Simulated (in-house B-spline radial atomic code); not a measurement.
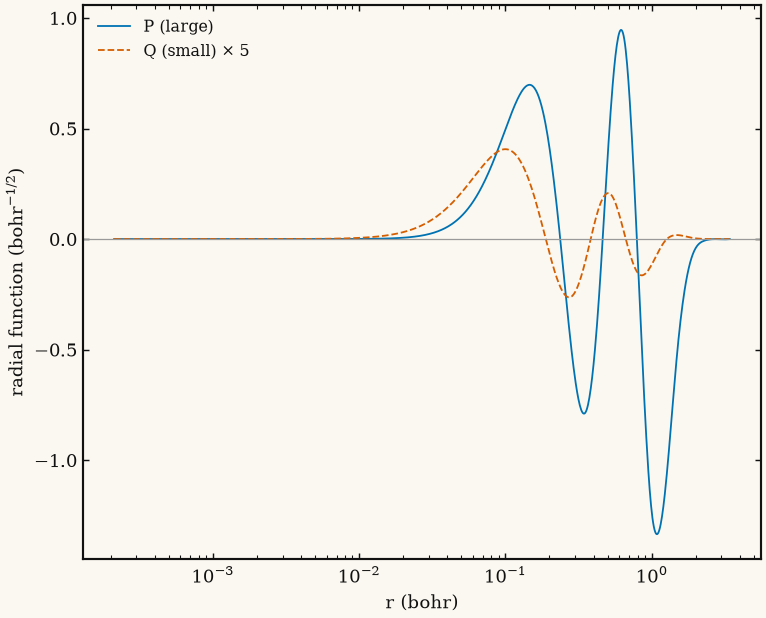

The americium ion Am⁶⁶⁺; electrons: [Ar] 3d9 4s1 7f1 (open shells shared over both j by 2j + 1). Computed with an in-house B-spline radial code: Dirac-Hartree-Fock, average of configuration, Fermi nucleus, basis-set limit.

The plot shows the large and small radial components of one occupied spinor.

**Which spinor (n, l, j) is it?**

It is 7f5/2. The spinor has κ = 3: the large component has l = 3 and 3 radial nodes (r = 0.237, 0.462 and 0.792 bohr), the small one has l = 2. The small component carries 0.13 % of the norm; ⟨r⟩ = 0.973 bohr and the eigenvalue is −1285 eV. The nodes of P give n − l − 1 and its extent picks the shell; Q has as many nodes as P for κ < 0 and one more for κ > 0.

Run time: the calculation behind this took 0.77 s on one thread (processor not recorded).
